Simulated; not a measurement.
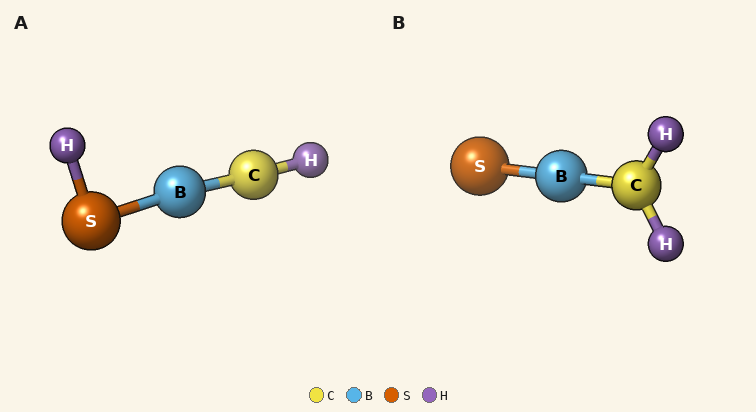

2 stationary structures of one formula. Charge +1, singlet. Geometries: PBE0-D4/def2-TZVP. Electronic energies: PBE0-D4/def2-TZVPP, without zero-point energy. No frequency run is at hand to confirm each as a minimum.

Which structure is the most stable?

B is lowest; A lies 170.4 kJ/mol above it.

Timing: of two timed runs behind this (PBE0-D4/def2-TZVPP; inputs of 5 atoms), the shorter took 1.7 s of wall time and the longer 3.1 s, on 2 threads of Intel Xeon. The hosts were shared with other jobs. The program was a development build.
